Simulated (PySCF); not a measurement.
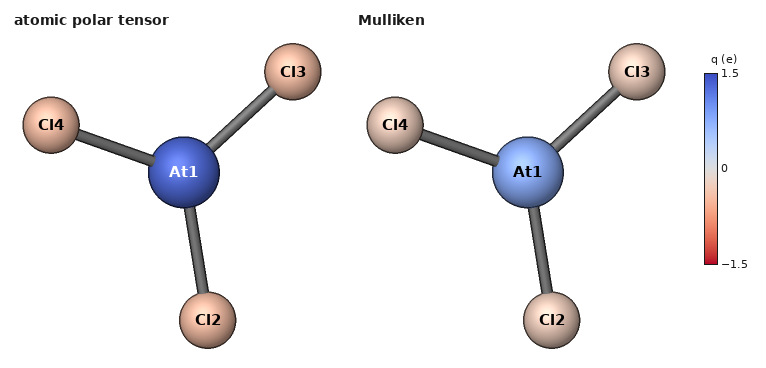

Atomic charges of one calculation by 2 schemes, on one colour scale. Computed geometry: PBE/def2-SVP with core potentials optimisation. Level of theory: PBE/def2-SVP, core potentials on At (PySCF 2.14.0).

Question. Which scheme gives the most polar picture (largest mean size of the charges)?

Answer. The atomic polar tensor charges are the largest in size here.

List the charges (e), one line for each set of equivalent atoms.

| atom | atomic polar tensor | Mulliken |
| --- | --- | --- |
| At1 | 1.29 | 0.74 |
| Cl2, Cl3, Cl4 | −0.43 | −0.25 |

The PySCF run behind this (4 atoms in its input) needed 25 s on 2 threads of Arm Neoverse N1. The host was shared with other jobs, which can slow a run.
